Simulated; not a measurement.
## Frequency calculation, with input and output: CH₃ (charge −1)

- system: CH₃ (methane, ion(1-)), charge −1
- method: BLYP/cc-pVTZ, RKS

The geometry was optimised with BLYP/cc-pVTZ. Figures and captions count atoms from 1; the log counts them from 0 in places.

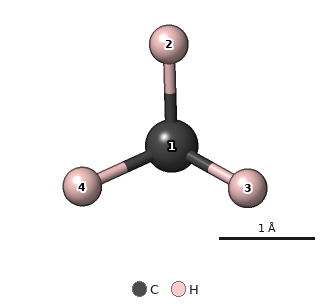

The input geometry (ball-and-stick view, seen on its broad side; atoms are numbered from 1 in the order of the input).

### Key numbers

| quantity | value |
| --- | --- |
| outcome | converged |
| total energy | −39.807748 hartree |
| basis functions | 72 |
| largest force | 0.000 eV/Å |
| zero-point energy | 0.027170 hartree |
| wavenumbers, lowest and highest | 1001 and 2705 cm⁻¹ |
| hardware | 1 thread of Arm Neoverse V1, 24 GiB of memory available, shared host |
| wall time | 6.3 s |
| peak memory | 0.094 GiB |

### The input
```yaml
crystal:
  periodic: [false, false, false]
  atoms:
    - symbol: C
      position_ang: [-0.160331, -0.170113, 0.286171]
    - symbol: H
      position_ang: [0.138896, 0.901940, 0.454905]
    - symbol: H
      position_ang: [-0.775593, -0.101814, -0.654090]
    - symbol: H
      position_ang: [0.797028, -0.630013, -0.087005]
basis:
  gaussian: {orbitals: cc-pVTZ}
total_charge: -1
hamiltonian: {xc: {name: BLYP}}
phonons: {temperatures: {t_min: 298.15, t_max: 298.15, t_step: 1}}
```

Launch command:
```bash
dft run input.yaml --threads 1 --pin off --max-ram 3480MiB --events-out events.jsonl --progress --plain --runs-dir runs
```

### Log
```
Functional definition: BLYP
  name "BLYP"
  parameter beta = 0.0042
  parameter a = 0.04918
  parameter b = 0.132
  parameter c = 0.2533
  parameter d = 0.349
  exchange = b88_x(beta = beta)
  correlation = lyp_c(a = a, b = b, c = c, d = d)
344 factors; their error is unknown
mean field evaluation 1: about -1081.9045 eV, gradient 2.2e1 eV
mean field evaluation 2: about -1077.6739 eV, gradient 4.3e1 eV
mean field evaluation 4: about -1083.2303 eV, gradient 3.3e-1 eV
mean field evaluation 8: about -1083.2238 eV, gradient 2.5e-3 eV
mean field -1083.22378445 eV, -39.8077398432 hartree, gradient 9.7e-6 eV, S^2 0.000000; 0 other end points of the search recorded, 0 dependent functions left out
the calculation of the forces begins
reference -1083.22400402 eV, -39.8077479120 hartree; 5, 5 occupied and 67, 67 virtual orbitals, 344 factors
these checks for a lower state are left out or cut short: stability, starts, cluster_reference, orbital_swaps, neighbouring_geometries, increment
344 factors; their error is unknown
mean field evaluation 16: about -1083.2307 eV, gradient 9.5e-5 eV
mean field -1083.22372280 eV, -39.8077375774 hartree, gradient 8.2e-7 eV, S^2 0.000000; 0 other end points of the search recorded, 0 dependent functions left out
the calculation of the forces begins
reference -1083.22394239 eV, -39.8077456472 hartree; 5, 5 occupied and 67, 67 virtual orbitals, 344 factors
these checks for a lower state are left out or cut short: stability, starts, cluster_reference, orbital_swaps, neighbouring_geometries, increment
344 factors; their error is unknown
mean field -1083.22372241 eV, -39.8077375631 hartree, gradient 8.2e-7 eV, S^2 0.000000; 0 other end points of the search recorded, 0 dependent functions left out
the calculation of the forces begins
reference -1083.22394195 eV, -39.8077456310 hartree; 5, 5 occupied and 67, 67 virtual orbitals, 344 factors
these checks for a lower state are left out or cut short: stability, starts, cluster_reference, orbital_swaps, neighbouring_geometries, increment
344 factors; their error is unknown
mean field evaluation 32: about -1083.2306 eV, gradient 1.0e-4 eV
mean field -1083.22368823 eV, -39.8077363069 hartree, gradient 8.1e-7 eV, S^2 0.000000; 0 other end points of the search recorded, 0 dependent functions left out
the calculation of the forces begins
reference -1083.22390777 eV, -39.8077443751 hartree; 5, 5 occupied and 67, 67 virtual orbitals, 344 factors
these checks for a lower state are left out or cut short: stability, starts, cluster_reference, orbital_swaps, neighbouring_geometries, increment
344 factors; their error is unknown
mean field -1083.22368784 eV, -39.8077362927 hartree, gradient 8.3e-7 eV, S^2 0.000000; 0 other end points of the search recorded, 0 dependent functions left out
the calculation of the forces begins
reference -1083.22390742 eV, -39.8077443622 hartree; 5, 5 occupied and 67, 67 virtual orbitals, 344 factors
these checks for a lower state are left out or cut short: stability, starts, cluster_reference, orbital_swaps, neighbouring_geometries, increment
344 factors; their error is unknown
mean field -1083.22377750 eV, -39.8077395877 hartree, gradient 8.2e-7 eV, S^2 0.000000; 0 other end points of the search recorded, 0 dependent functions left out
the calculation of the forces begins
reference -1083.22399704 eV, -39.8077476556 hartree; 5, 5 occupied and 67, 67 virtual orbitals, 344 factors
these checks for a lower state are left out or cut short: stability, starts, cluster_reference, orbital_swaps, neighbouring_geometries, increment
344 factors; their error is unknown
mean field -1083.22377818 eV, -39.8077396128 hartree, gradient 8.2e-7 eV, S^2 0.000000; 0 other end points of the search recorded, 0 dependent functions left out
the calculation of the forces begins
reference -1083.22399777 eV, -39.8077476825 hartree; 5, 5 occupied and 67, 67 virtual orbitals, 344 factors
these checks for a lower state are left out or cut short: stability, starts, cluster_reference, orbital_swaps, neighbouring_geometries, increment
344 factors; their error is unknown
mean field evaluation 64: about -1083.2237 eV, gradient 3.9e-5 eV
mean field -1083.22373987 eV, -39.8077382046 hartree, gradient 8.2e-7 eV, S^2 0.000000; 0 other end points of the search recorded, 0 dependent functions left out
the calculation of the forces begins
reference -1083.22395947 eV, -39.8077462750 hartree; 5, 5 occupied and 67, 67 virtual orbitals, 344 factors
these checks for a lower state are left out or cut short: stability, starts, cluster_reference, orbital_swaps, neighbouring_geometries, increment
344 factors; their error is unknown
mean field -1083.22373920 eV, -39.8077381801 hartree, gradient 8.1e-7 eV, S^2 0.000000; 0 other end points of the search recorded, 0 dependent functions left out
the calculation of the forces begins
reference -1083.22395872 eV, -39.8077462474 hartree; 5, 5 occupied and 67, 67 virtual orbitals, 344 factors
these checks for a lower state are left out or cut short: stability, starts, cluster_reference, orbital_swaps, neighbouring_geometries, increment
344 factors; their error is unknown
mean field -1083.22375190 eV, -39.8077386470 hartree, gradient 8.2e-7 eV, S^2 0.000000; 0 other end points of the search recorded, 0 dependent functions left out
the calculation of the forces begins
reference -1083.22397145 eV, -39.8077467151 hartree; 5, 5 occupied and 67, 67 virtual orbitals, 344 factors
these checks for a lower state are left out or cut short: stability, starts, cluster_reference, orbital_swaps, neighbouring_geometries, increment
344 factors; their error is unknown
mean field -1083.22375293 eV, -39.8077386846 hartree, gradient 8.2e-7 eV, S^2 0.000000; 0 other end points of the search recorded, 0 dependent functions left out
the calculation of the forces begins
reference -1083.22397251 eV, -39.8077467541 hartree; 5, 5 occupied and 67, 67 virtual orbitals, 344 factors
these checks for a lower state are left out or cut short: stability, starts, cluster_reference, orbital_swaps, neighbouring_geometries, increment
344 factors; their error is unknown
mean field -1083.22377339 eV, -39.8077394366 hartree, gradient 8.2e-7 eV, S^2 0.000000; 0 other end points of the search recorded, 0 dependent functions left out
the calculation of the forces begins
reference -1083.22399294 eV, -39.8077475050 hartree; 5, 5 occupied and 67, 67 virtual orbitals, 344 factors
these checks for a lower state are left out or cut short: stability, starts, cluster_reference, orbital_swaps, neighbouring_geometries, increment
344 factors; their error is unknown
mean field evaluation 96: about -1083.2307 eV, gradient 2.2e-1 eV
mean field -1083.22377369 eV, -39.8077394476 hartree, gradient 8.2e-7 eV, S^2 0.000000; 0 other end points of the search recorded, 0 dependent functions left out
the calculation of the forces begins
reference -1083.22399326 eV, -39.8077475169 hartree; 5, 5 occupied and 67, 67 virtual orbitals, 344 factors
these checks for a lower state are left out or cut short: stability, starts, cluster_reference, orbital_swaps, neighbouring_geometries, increment
344 factors; their error is unknown
mean field -1083.22373052 eV, -39.8077378611 hartree, gradient 8.2e-7 eV, S^2 0.000000; 0 other end points of the search recorded, 0 dependent functions left out
the calculation of the forces begins
reference -1083.22395007 eV, -39.8077459297 hartree; 5, 5 occupied and 67, 67 virtual orbitals, 344 factors
these checks for a lower state are left out or cut short: stability, starts, cluster_reference, orbital_swaps, neighbouring_geometries, increment
344 factors; their error is unknown
mean field -1083.22373139 eV, -39.8077378931 hartree, gradient 8.2e-7 eV, S^2 0.000000; 0 other end points of the search recorded, 0 dependent functions left out
the calculation of the forces begins
reference -1083.22395096 eV, -39.8077459622 hartree; 5, 5 occupied and 67, 67 virtual orbitals, 344 factors
Total energy: -1083.22400402 eV, -39.8077479120 hartree
Atom 0 at    -0.160331    -0.170113     0.286171 Å, force     0.000071     0.000107    -0.000098 eV/Å
Atom 1 at     0.138896     0.901940     0.454905 Å, force    -0.000014     0.000114     0.000145 eV/Å
Atom 2 at    -0.775593    -0.101814    -0.654090 Å, force    -0.000186    -0.000058    -0.000080 eV/Å
Atom 3 at     0.797028    -0.630013    -0.087005 Å, force     0.000128    -0.000163     0.000033 eV/Å
Dipole moment:     0.140454     0.149027    -0.250693 e Å
Vibrations: 1000.78 1422.42 1422.43 2671.66 2704.54 2704.57 cm⁻¹, zero-point energy 0.739342 eV
```

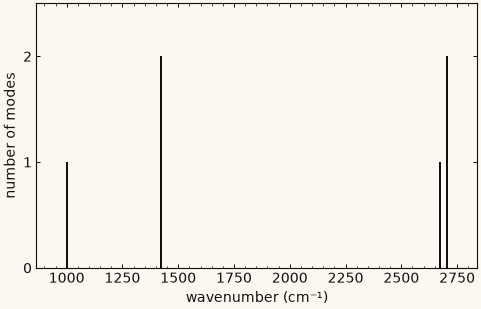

Harmonic vibrational wavenumbers from the force constants; neighbouring modes closer than 8 cm⁻¹ are counted in one stick. 6 modes from 1001 to 2705 cm⁻¹, none imaginary.

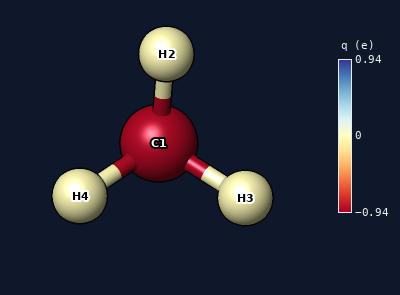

Mulliken charges, as the colour of each atom (ball-and-stick view, seen on its broad side; atoms are numbered from 1 in the order of the input). By element: C −0.89 and H −0.04 e.
